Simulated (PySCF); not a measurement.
**C$_{6}$H$_{11}$FSSi: density, localisation and related maps**

```yaml
atoms:
  - { symbol: C, position_ang: [-2.2156, 0.8733, 1.0182] }
  - { symbol: C, position_ang: [-1.5884, 0.3797, -0.2598] }
  - { symbol: C, position_ang: [-1.6108, -1.0795, -0.5838] }
  - { symbol: F, position_ang: [-2.1995, -1.9366, 0.2959] }
  - { symbol: C, position_ang: [-0.3065, -0.4317, -0.2323] }
  - { symbol: Si, position_ang: [1.0828, -0.2097, -1.5030] }
  - { symbol: C, position_ang: [2.5225, -0.1060, -0.2594] }
  - { symbol: C, position_ang: [1.9171, 0.2132, 1.1011] }
  - { symbol: S, position_ang: [0.4414, -0.8237, 1.3723] }
  - { symbol: H, position_ang: [-2.1088, 0.1262, 1.8008] }
  - { symbol: H, position_ang: [-1.7347, 1.7938, 1.3451] }
  - { symbol: H, position_ang: [-3.2753, 1.0684, 0.8649] }
  - { symbol: H, position_ang: [-1.7015, 1.0553, -1.1020] }
  - { symbol: H, position_ang: [-1.7853, -1.4273, -1.5967] }
  - { symbol: H, position_ang: [0.8705, 1.0428, -2.2341] }
  - { symbol: H, position_ang: [1.1809, -1.3646, -2.3929] }
  - { symbol: H, position_ang: [3.2670, 0.6455, -0.5185] }
  - { symbol: H, position_ang: [3.0392, -1.0647, -0.2025] }
  - { symbol: H, position_ang: [1.6033, 1.2561, 1.1584] }
  - { symbol: H, position_ang: [2.5965, -0.0001, 1.9253] }
```

Geometry: GFN2-xTB.

Computed with PBE0/pcSseg-1, SCF density, gas phase, non-relativistic (PySCF 2.14.0).

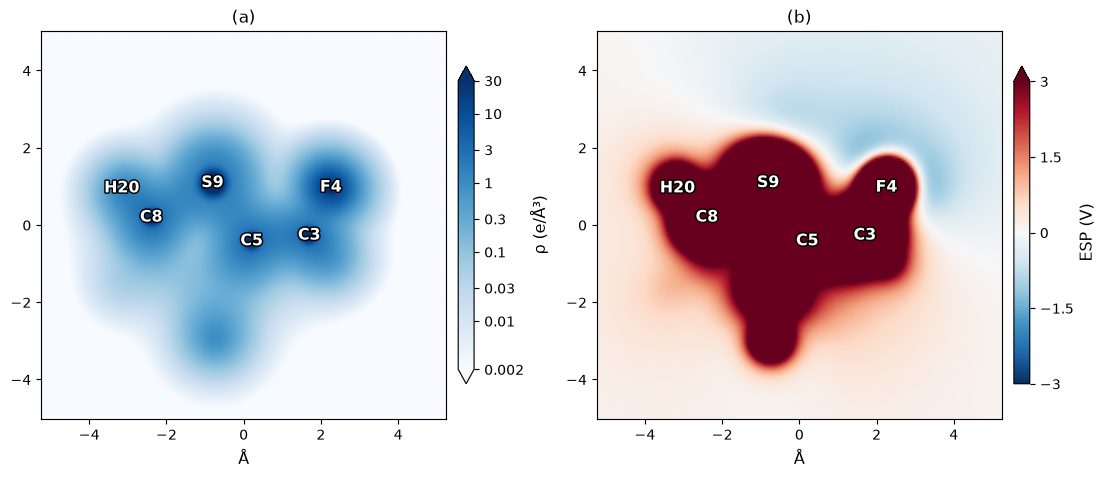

Figure 1. (a) total electron density; (b) electrostatic potential on the plane of atoms F4, C3 and C5.

### Describe what can be read from this map.

- The section cuts through C, F, S and H sites.
- C–F (1.36 Å): the density is about 2.2 e/Å³ at the midpoint, with its minimum of 1.7 e/Å³ about 0.5 Å from C.
- C–C (1.50 Å): the density is about 1.6 e/Å³ at the midpoint.
- C–S (1.81 Å): ρ at the midpoint is about 1.2 e/Å³.
- C–H (1.09 Å): the density is about 2 e/Å³ at the midpoint.
- In this plane, outside the dense part of the molecule, the potential is most negative (−1.2 V) near F4.

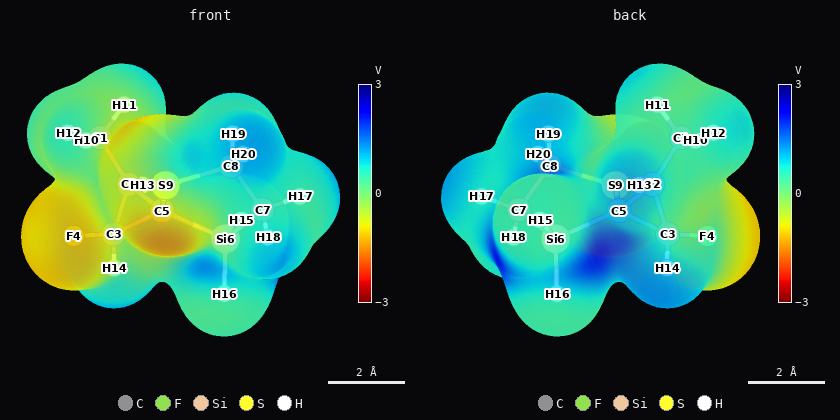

Figure 2. The electrostatic potential painted on the density surface at 0.004 e/bohr³, seen from the front and from behind; red is negative and blue positive.

### Where is the surface potential most negative and most positive?

The most negative region (about −1.3 V) lies over S9, the most positive (about +2.1 V) over Si6.

### How polar is the molecule by this calculation?

Its dipole moment is 3.00 D.

Timing: the PBE0/pcSseg-1 NMR shielding run behind this (20 atoms in its input) took 1.8 min on one thread of Arm Neoverse N1, with a peak memory of 0.97 GiB. The host was shared with other jobs.
